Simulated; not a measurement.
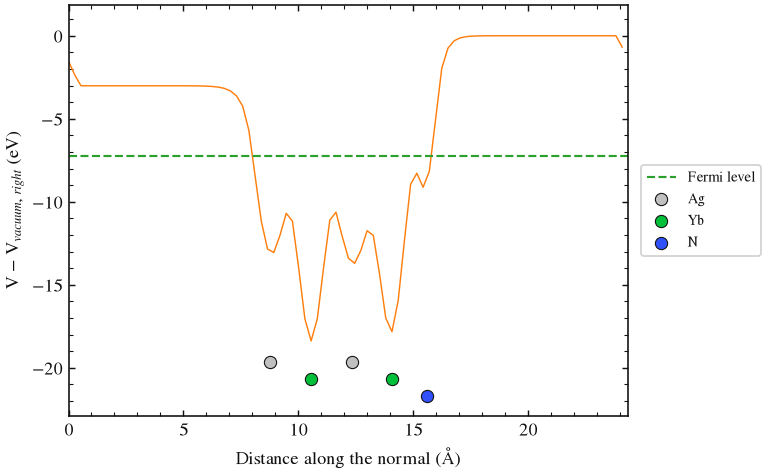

Plane-averaged electrostatic potential energy of an electron across the slab; circles at the bottom mark the heights of the atoms.

The input:

```
crystal:
  lattice:
    - [3.5760826052, 0.0, 0.0]
    - [0.0, 3.5760826052, 0.0]
    - [0.0, 0.0, 24.3641239078]
  atoms:
    - { symbol: Ag, position: [0.5, 0.5, 0.3488736156] }
    - { symbol: Yb, position: [0.0, 0.0, 0.422261902] }
    - { symbol: Ag, position: [0.5, 0.5, 0.4961338063] }
    - { symbol: Yb, position: [0.0, 0.0, 0.5659273065] }
    - { symbol: "N", position: [0.5, 0.5, 0.6285193376] }
basis:
  ecutwfc: 420
kpoints:
  mp_grid: { grid: [8, 8, 1] }
hamiltonian:
  xc: pbesol
scf:
  occupations: { method: gaussian, width: 0.1 }
output:
  forces: true
  eigenvalues: true
efield:
  axis: 3
  dipole_correction: true
  ramp_width: 0.04
```

Launched with:
```bash
dft run input.yaml --threads 4 --pin off --max-ram 10240MiB --backend cpu --events-out ev --progress --plain --runs-dir out
```

Question: Read off the work function of each face.

Answer: The work function is 7.27 eV at the right face and 4.26 eV at the left.

Question: Do the two faces differ, and what does that say about the slab's dipole?

Answer: The vacuum level is 3.01 eV higher at the right than at the left, so the slab carries a dipole along its normal; the ramp in the vacuum, at or near the edge of the plot, is the dipole correction that keeps each side flat.

Question: How thick are slab and vacuum?

Answer: The outermost atoms are 6.8 Å apart, which leaves 17.6 Å of vacuum in a cell 24.4 Å high.

The electron count is odd and the run has no spin polarisation, so a magnetic state may lie lower. The atoms aren't at rest in this cell (largest force 3.4 eV/Å), so the relaxed material can differ. Spin-orbit coupling is left out, which matters for Yb.

Cost: the PBEsol single point behind this (5 atoms in its input) took 12 s of wall time on 4 threads of Arm Neoverse V1, with a peak memory of 0.73 GiB. The host was shared, so the time is rough. The program was a development build.
